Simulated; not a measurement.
**Geometry relaxation, with input and output: SnH₂Cl₃O₂**

System: SnH₂Cl₃O₂, multiplicity 2.
Method: UHF/def2-SVP.

The input holds or restrains some coordinates. It belongs to a series of runs on one base structure; here: pulled along the bonds that form and break, towards end A. Figures and captions count atoms from 1; the log counts them from 0 in places.

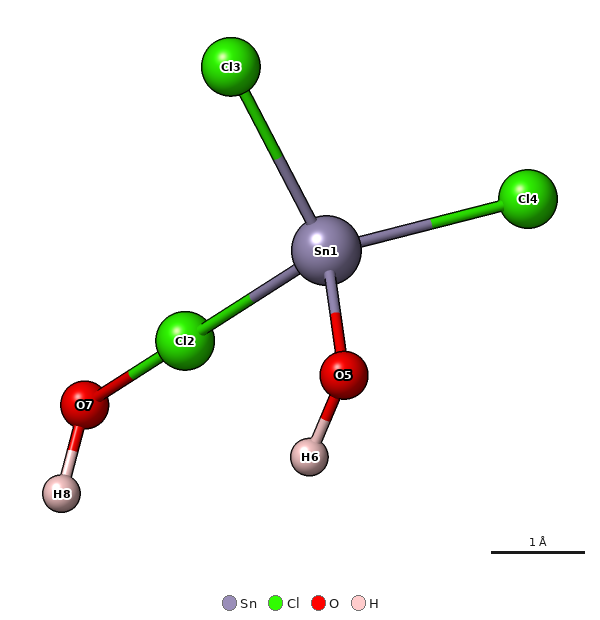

Fig. 1: The input geometry (ball-and-stick view, seen at a tilt; atoms are numbered from 1 in the order of the input). Sticks mark near contacts.

### Input
```yaml
crystal:
  periodic: [false, false, false]
  atoms:
    - { symbol: Sn, position_ang: [0.0, 0.0, 0.0] }
    - { symbol: Cl, position_ang: [0.0, 0.0, 2.66] }
    - { symbol: Cl, position_ang: [2.2726, 0.0, -0.8025] }
    - { symbol: Cl, position_ang: [-1.1351, 1.9666, -0.8025] }
    - { symbol: O, position_ang: [-0.9232, -1.5994, -0.6527] }
    - { symbol: H, position_ang: [-1.3778, -2.065, 0.1197] }
    - { symbol: O, position_ang: [0.0, 0.0, 4.55] }
    - { symbol: H, position_ang: [-0.5144, -0.8011, 4.8871] }
magnetization:
  spin_polarized: true
  initial_magnetization: 1
basis:
  gaussian: { orbitals: def2-SVP }
hamiltonian:
  xc: hf
relax:
  f_tol: 0.15
  max_steps: 25
  restrain:
    - { distance: [1, 6], at: 2.79, k: 30.0 }
    - { distance: [0, 1], at: 2.41, k: 30.0 }
output:
  orbitals: {}
```

Command:
```bash
dft run input.yaml --threads 4 --pin off --max-ram 5120MiB --backend cpu --events-out ev --progress --plain --runs-dir out
```

### What the program printed
```
The last accepted step is kept in [file] (removed where the run ends without a failure and the disk answers)
Engine: dft, aarch64-unknown-linux-gnu
Functional definition: HF
  exchange = exact_x
  correlation = 0
1271 factors; integrals over basis functions are off by at most 2.5e-4 eV
mean field evaluation 1: about -47400.8486 eV, gradient 3.3e1 eV
mean field evaluation 2: about -47401.0094 eV, gradient 3.3e1 eV
mean field evaluation 4: about -47406.4177 eV, gradient 3.9e0 eV
mean field evaluation 8: about -47406.9344 eV, gradient 3.7e-1 eV
mean field evaluation 16: about -47406.9481 eV, gradient 2.6e-5 eV
mean field evaluation 32: about -47405.8657 eV, gradient 6.1e-1 eV
mean field evaluation 64: about -47403.4880 eV, gradient 4.2e0 eV
mean field -47406.94812465 eV, -1742.1732099974 hartree, gradient 2.6e-5 eV, S^2 0.928394; 0 other end points of the search recorded, 0 dependent functions left out
the calculation of the forces begins
reference -47406.94812465 eV, -1742.1732099974 hartree; 46, 45 occupied and 72, 73 virtual orbitals, 1271 factors
relax step   1: F+E_penalty+E_count = -47406.94812465 eV  Δ(F+E_penalty+E_count) = +0.000e0 eV  max|allowed force component| = 4.548e0 eV/Å  E_restraint = 13.08750000 eV  max|allowed force component, restraints' pulls added| = 3.895e1 eV/Å  Δτ_max = 0.0000 Å  (174 SCF iters, accepted)
  distance Cl 1 - O 6 = 1.8900 Å
  distance Sn 0 - Cl 1 = 2.6600 Å
these checks for a lower state are left out or cut short: starts, cluster_reference, orbital_swaps, neighbouring_geometries, increment
1271 factors; integrals over basis functions are off by at most 2.9e-4 eV
mean field evaluation 96: about -47408.3904 eV, gradient 1.5e0 eV
mean field -47408.68983885 eV, -1742.2372168137 hartree, gradient 1.5e-5 eV, S^2 0.763056; 0 other end points of the search recorded, 0 dependent functions left out
the calculation of the forces begins
reference -47408.68983885 eV, -1742.2372168137 hartree; 46, 45 occupied and 72, 73 virtual orbitals, 1271 factors
relax step   2: F+E_penalty+E_count = -47408.68983885 eV  Δ(F+E_penalty+E_count) = -1.742e0 eV  max|allowed force component| = 3.782e0 eV/Å  E_restraint = 4.37394309 eV  max|allowed force component, restraints' pulls added| = 2.099e1 eV/Å  Δτ_max = 0.1994 Å  (71 SCF iters, accepted)
  distance Cl 1 - O 6 = 2.2511 Å
  distance Sn 0 - Cl 1 = 2.4448 Å
these checks for a lower state are left out or cut short: starts, cluster_reference, orbital_swaps, neighbouring_geometries, increment
1272 factors; integrals over basis functions are off by at most 2.7e-4 eV
mean field -47409.39564502 eV, -1742.2631547120 hartree, gradient 6.8e-6 eV, S^2 0.755217; 0 other end points of the search recorded, 0 dependent functions left out
the calculation of the forces begins
reference -47409.39564502 eV, -1742.2631547120 hartree; 46, 45 occupied and 72, 73 virtual orbitals, 1272 factors
relax step   3: F+E_penalty+E_count = -47409.39564502 eV  Δ(F+E_penalty+E_count) = -7.058e-1 eV  max|allowed force component| = 5.652e-1 eV/Å  E_restraint = 0.52508178 eV  max|allowed force component, restraints' pulls added| = 5.346e0 eV/Å  Δτ_max = 0.1950 Å  (69 SCF iters, accepted)
  distance Cl 1 - O 6 = 2.6306 Å
  distance Sn 0 - Cl 1 = 2.3120 Å
these checks for a lower state are left out or cut short: starts, cluster_reference, orbital_swaps, neighbouring_geometries, increment
1272 factors; integrals over basis functions are off by at most 2.9e-4 eV
mean field evaluation 128: about -47409.4574 eV, gradient 2.2e-5 eV
mean field -47409.45739926 eV, -1742.2654241382 hartree, gradient 5.6e-6 eV, S^2 0.755056; 0 other end points of the search recorded, 0 dependent functions left out
the calculation of the forces begins
reference -47409.45739926 eV, -1742.2654241382 hartree; 46, 45 occupied and 72, 73 virtual orbitals, 1272 factors
relax step   4: F+E_penalty+E_count = -47409.45739926 eV  Δ(F+E_penalty+E_count) = -6.175e-2 eV  max|allowed force component| = 1.267e0 eV/Å  E_restraint = 0.01022201 eV  max|allowed force component, restraints' pulls added| = 7.059e-1 eV/Å  Δτ_max = 0.1947 Å  (71 SCF iters, accepted)
  distance Cl 1 - O 6 = 2.7935 Å
  distance Sn 0 - Cl 1 = 2.3841 Å
these checks for a lower state are left out or cut short: starts, cluster_reference, orbital_swaps, neighbouring_geometries, increment
1272 factors; integrals over basis functions are off by at most 2.9e-4 eV
mean field -47409.46766523 eV, -1742.2658014057 hartree, gradient 5.5e-6 eV, S^2 0.754940; 0 other end points of the search recorded, 0 dependent functions left out
the calculation of the forces begins
reference -47409.46766523 eV, -1742.2658014057 hartree; 46, 45 occupied and 72, 73 virtual orbitals, 1272 factors
relax step   5: F+E_penalty+E_count = -47409.46766523 eV  Δ(F+E_penalty+E_count) = -1.027e-2 eV  max|allowed force component| = 1.259e0 eV/Å  E_restraint = 0.01197087 eV  max|allowed force component, restraints' pulls added| = 2.916e-1 eV/Å  Δτ_max = 0.0768 Å  (70 SCF iters, accepted)
  distance Cl 1 - O 6 = 2.7964 Å
  distance Sn 0 - Cl 1 = 2.3825 Å
these checks for a lower state are left out or cut short: starts, cluster_reference, orbital_swaps, neighbouring_geometries, increment
1272 factors; integrals over basis functions are off by at most 2.9e-4 eV
mean field -47409.47503312 eV, -1742.2660721710 hartree, gradient 6.4e-6 eV, S^2 0.754868; 0 other end points of the search recorded, 0 dependent functions left out
the calculation of the forces begins
reference -47409.47503312 eV, -1742.2660721710 hartree; 46, 45 occupied and 72, 73 virtual orbitals, 1272 factors
relax step   6: F+E_penalty+E_count = -47409.47503312 eV  Δ(F+E_penalty+E_count) = -7.368e-3 eV  max|allowed force component| = 1.212e0 eV/Å  E_restraint = 0.01555419 eV  max|allowed force component, restraints' pulls added| = 6.976e-2 eV/Å  Δτ_max = 0.0350 Å  (69 SCF iters, accepted)
  distance Cl 1 - O 6 = 2.8017 Å
  distance Sn 0 - Cl 1 = 2.3800 Å
1272 factors; integrals over basis functions are off by at most 2.9e-4 eV
mean field evaluation 160: about -47409.2682 eV, gradient 2.3e-3 eV
mean field evaluation 192: about -47408.5773 eV, gradient 1.7e1 eV
mean field evaluation 224: about -47409.4331 eV, gradient 4.9e-2 eV
mean field evaluation 256: about -47409.4750 eV, gradient 8.0e-3 eV
```

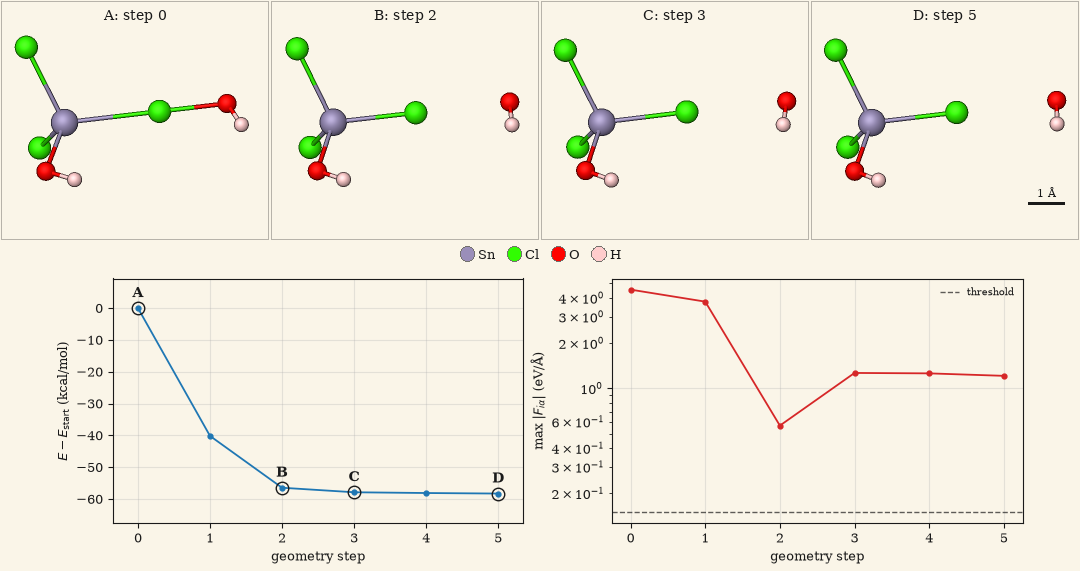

Fig. 2: Frames of the restrained relaxation (ball-and-stick view, seen at an oblique angle) above the curves, on which the letters mark them (the first geometry is step 0 here and step 1 in the log).

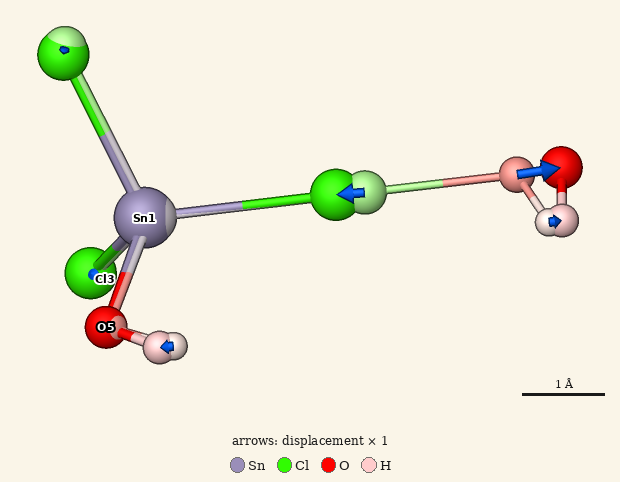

Fig. 3: Start (faint) and end (solid) with the displacements as blue arrows, at true length (ball-and-stick view, seen at an oblique angle). The two geometries are laid on each other by the best rigid fit. The energy falls by 58.3 kcal/mol in 5 geometry steps. The largest force component goes from 4.5 to 1.2 eV/Å. The largest move after the best rigid fit is that of O7, 0.55 Å. By element the largest moves are O 0.55 Å, Cl 0.36 Å, H 0.17 Å, Sn 0.08 Å. Among the contacts that change: Cl2–O7 1.890 → 2.802 Å, Sn1–Cl2 2.660 → 2.380 Å, Sn1–Cl3 2.410 → 2.306 Å, O5–H6 1.010 → 0.946 Å. Bonds break: Cl2–O7 (1.89 → 2.80 Å). Among the angles that change: Sn1–O5–H6 109.5° → 117.4°. (Atoms are counted from 1 in the order of the input.)

```
mean field -47409.47503312 eV, -1742.2660721710 hartree, gradient 7.7e-8 eV, S^2 0.754868; 4 other end points of the search recorded, 0 dependent functions left out
the calculation of the forces begins
reference -47409.47503312 eV, -1742.2660721710 hartree; 46, 45 occupied and 72, 73 virtual orbitals, 1272 factors
Total energy: -47409.47503312 eV, -1742.2660721710 hartree
Atom 0 at     0.008784     0.010621    -0.077502 Å, force     0.039961     0.040328     0.900107 eV/Å
Atom 1 at    -0.004613     0.011637     2.302472 Å, force     0.010419     0.009903    -1.212280 eV/Å
Atom 2 at     2.182414     0.002323    -0.848359 Å, force    -0.014029    -0.000641    -0.000168 eV/Å
Atom 3 at    -1.085759     1.899090    -0.830299 Å, force    -0.001801    -0.001947    -0.005860 eV/Å
Atom 4 at    -0.888768    -1.583963    -0.686878 Å, force     0.026893     0.027828    -0.028746 eV/Å
Atom 5 at    -1.397354    -2.067149    -0.052879 Å, force    -0.058827    -0.069762     0.026552 eV/Å
Atom 6 at     0.001285     0.022274     5.104180 Å, force    -0.017950    -0.026382     0.313054 eV/Å
Atom 7 at    -0.493889    -0.793733     5.048365 Å, force     0.015333     0.020672     0.007341 eV/Å
Dipole moment:    -0.366962    -0.489687     0.074632 e Å
```

### Trajectory as extended XYZ (Å, eV, eV/Å), 6 frames, from step=1 to step=6
```
8
Properties=species:S:1:pos:R:3:forces:R:3 step=1 energy=-47406.94813
Sn    0.0000    0.0000    0.0000    0.5071   0.7505   0.2448
Cl    0.0000    0.0000    2.6600   -0.0353  -0.0389  -4.4504
Cl    2.2726    0.0000   -0.8025   -1.1954   0.0024   0.3593
Cl   -1.1351    1.9666   -0.8025    0.5770  -0.9729   0.3530
O    -0.9232   -1.5994   -0.6527   -1.1647  -1.0209   2.6296
H    -1.3778   -2.0650    0.1197    1.2511   1.1900  -2.4649
O     0.0000    0.0000    4.5500   -1.2015  -1.8726   4.5476
H    -0.5144   -0.8011    4.8871    1.2617   1.9625  -1.2189
8
Properties=species:S:1:pos:R:3:forces:R:3 step=2 energy=-47408.68984
Sn    0.0059    0.0086    0.0158    0.2428   0.3497   0.3780
Cl    0.0025    0.0042    2.4606    0.0342   0.0702  -3.7821
Cl    2.2519    0.0002   -0.7962   -1.1814   0.0162   0.4382
Cl   -1.1249    1.9498   -0.7962    0.5973  -0.9708   0.4416
O    -0.9260   -1.5981   -0.6318   -0.2535   0.0500   1.6283
H    -1.3710   -2.0594    0.1028    0.5824   0.5203  -1.2351
O     0.0001    0.0001    4.7118   -0.4944  -0.7691   2.2999
H    -0.5164   -0.8042    4.8923    0.4726   0.7337  -0.1687
8
Properties=species:S:1:pos:R:3:forces:R:3 step=3 energy=-47409.39564
Sn    0.0108    0.0167   -0.0358    0.0656   0.0918  -0.4045
Cl    0.0051    0.0088    2.2761    0.0226   0.0536  -0.4327
Cl    2.2249    0.0010   -0.7855   -0.5291   0.0097   0.0901
Cl   -1.1106    1.9277   -0.7852    0.2746  -0.4151   0.0986
O    -0.9243   -1.5910   -0.6129    0.1134   0.2565   0.2841
H    -1.3649   -2.0539    0.0915    0.0650   0.0234  -0.2353
O     0.0009    0.0014    4.9068   -0.2535  -0.3935   0.5652
H    -0.5198   -0.8096    4.9041    0.2415   0.3737   0.0345
8
Properties=species:S:1:pos:R:3:forces:R:3 step=4 energy=-47409.45740
Sn    0.0081    0.0186   -0.0760   -0.0453  -0.0675   0.9429
Cl    0.0120    0.0310    2.3081    0.0040   0.0154  -1.2672
Cl    2.1744    0.0011   -0.8479    0.1007  -0.0116  -0.0442
Cl   -1.0799    1.8986   -0.8402   -0.0496   0.0821  -0.0315
O    -0.9162   -1.5775   -0.6560    0.0161   0.0560   0.1620
H    -1.3576   -2.0616    0.0293   -0.0171  -0.0586  -0.1080
O    -0.0012   -0.0015    5.1014   -0.4531  -0.7072   0.1797
H    -0.5176   -0.8076    4.9405    0.4444   0.6913   0.1664
8
Properties=species:S:1:pos:R:3:forces:R:3 step=5 energy=-47409.46766
Sn    0.0035    0.0112   -0.0719    0.0555   0.0486   0.9025
Cl    0.0037    0.0194    2.3106   -0.0084  -0.0019  -1.2590
Cl    2.1724   -0.0023   -0.8458    0.0609  -0.0013  -0.0165
Cl   -1.0830    1.8964   -0.8341   -0.0355   0.0505  -0.0091
O    -0.8998   -1.5781   -0.6882    0.0214   0.0421   0.0469
H    -1.3758   -2.0665   -0.0334   -0.0893  -0.1288   0.0042
O     0.0054    0.0156    5.1069   -0.1846  -0.2919   0.2844
H    -0.5044   -0.7945    5.0150    0.1800   0.2827   0.0465
8
Properties=species:S:1:pos:R:3:forces:R:3 step=6 energy=-47409.47503
Sn    0.0088    0.0106   -0.0775    0.0400   0.0403   0.9001
Cl   -0.0046    0.0116    2.3025    0.0104   0.0099  -1.2123
Cl    2.1824    0.0023   -0.8484   -0.0140  -0.0006  -0.0002
Cl   -1.0858    1.8991   -0.8303   -0.0018  -0.0019  -0.0059
O    -0.8888   -1.5840   -0.6869    0.0269   0.0278  -0.0287
H    -1.3974   -2.0671   -0.0529   -0.0588  -0.0698   0.0266
O     0.0013    0.0223    5.1042   -0.0180  -0.0264   0.3131
H    -0.4939   -0.7937    5.0484    0.0153   0.0207   0.0073
```

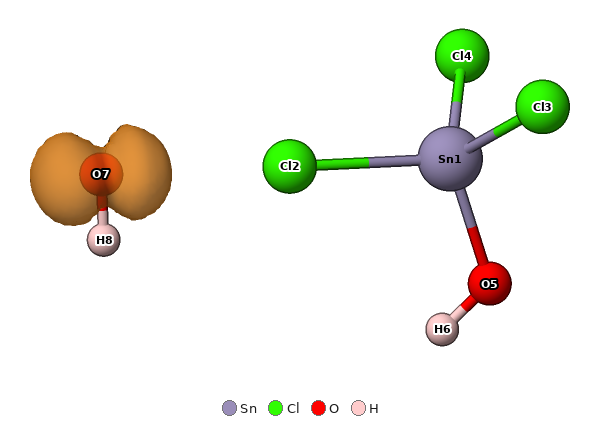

Fig. 4: Isosurfaces of the spin density at +0.1 (orange) and −0.1 e/Å³ (purple), seen at a tilt. The unpaired spin (1 electron) lies mostly on O7 (about 1.0), in electrons by Hirshfeld's partition.

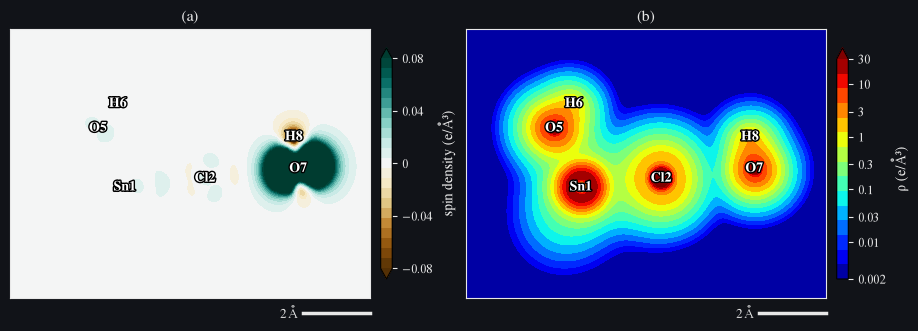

Fig. 5: (a) spin density; (b) electron density on the plane of atoms Cl2, Sn1 and O5. The section cuts through Sn, Cl, O and H sites. Cl2···O7 (2.80 Å): ρ is about 0.11 e/Å³ halfway, with its minimum of 0.09 e/Å³ about 1.5 Å from Cl; a non-bonded, intermolecular contact. Sn–O (1.93 Å): ρ is about 0.81 e/Å³ halfway. O–H (0.95 Å): ρ is about 3.8 e/Å³ halfway, with its minimum of 2.5 e/Å³ about 0.8 Å from O. Sn–Cl (2.38 Å): ρ is about 0.52 e/Å³ halfway. The unpaired spin (1 electron) lies mostly on O7 (about 1.0), in electrons by Hirshfeld's partition.

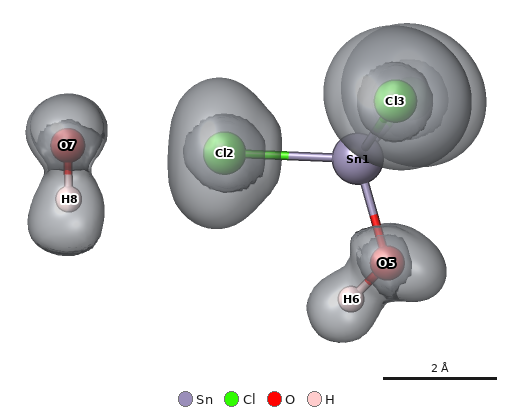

Fig. 6: Isosurface of the electron localisation function at 0.75 (grey), seen face on. Only the valence region is drawn (cores and ρ < 0.01 e/Å³ removed). Values along the shortest contacts: Cl2···O7 (2.80 Å): the ELF is only about 0.05 between them; a non-bonded, intermolecular contact. Sn–O (1.93 Å): the ELF peaks at about 0.85 in the valence shell of O, 0.6 Å from its nucleus, and drops to about 0.15 between the two atoms.

### Key numbers

| quantity | value |
| --- | --- |
| outcome | converged under the restraints of the input |
| total energy | −47409.4750 eV |
| mean-field energy | −47409.4750 eV |
| ⟨S²⟩ | 0.755 |
| largest force (length of the vector) at the end, held atoms and coordinates included | 1.212 eV/Å |
| hardware | 4 threads of Arm Neoverse V2, 24 GiB of memory available, shared host |
| wall time | 23 s (CPU time 83 s) |
| peak memory | 0.71 GiB |
